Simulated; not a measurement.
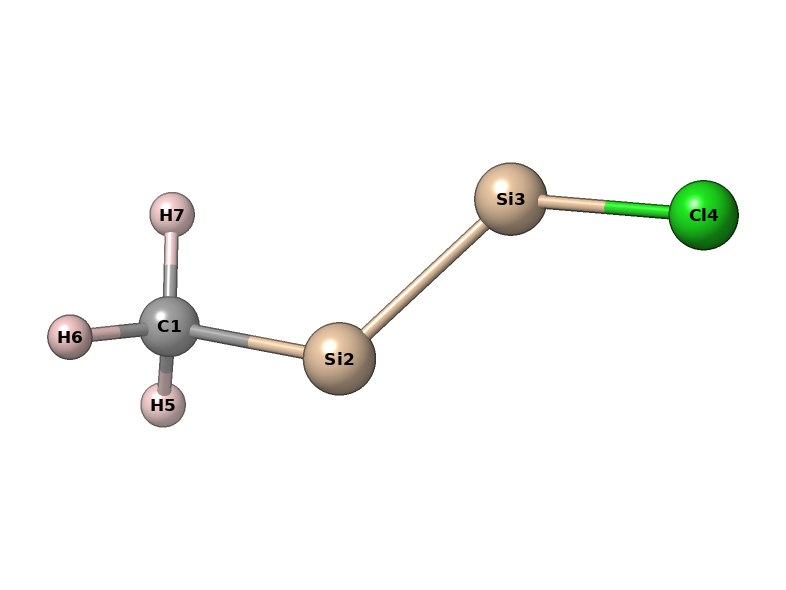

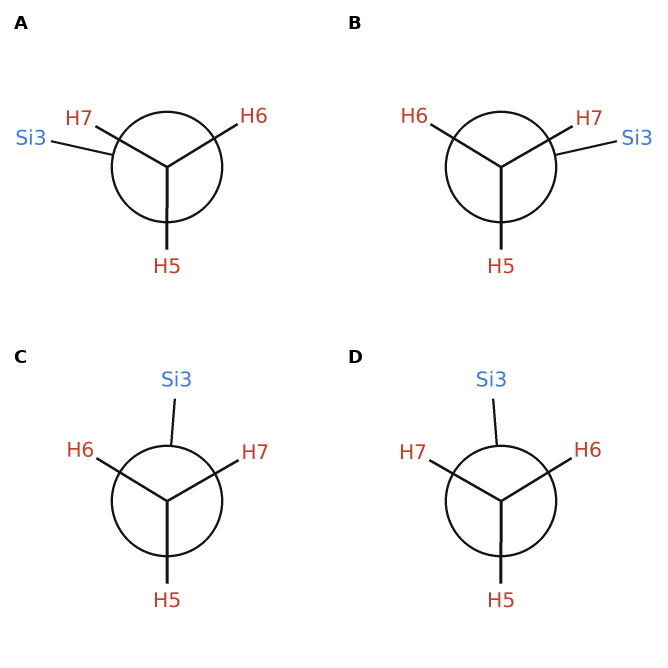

Atoms fade into the background with distance from the viewer. Bonds that would overlap in a projection are set slightly apart. Computed geometry: PBE-D4/def2-SVP optimisation. No frequency run is at hand to confirm it as a minimum.

Q: Which Newman projection shows the view along C1–Si2, with C1 in front?

A: A. The torsion angle H5–C1–Si2–Si3 is 116°, anticlinal.

Run time: the calculation behind this (7 atoms in its input) took 19 s on 2 threads of AMD EPYC 7B13. The host was shared, so the time is rough. The program was a development build.
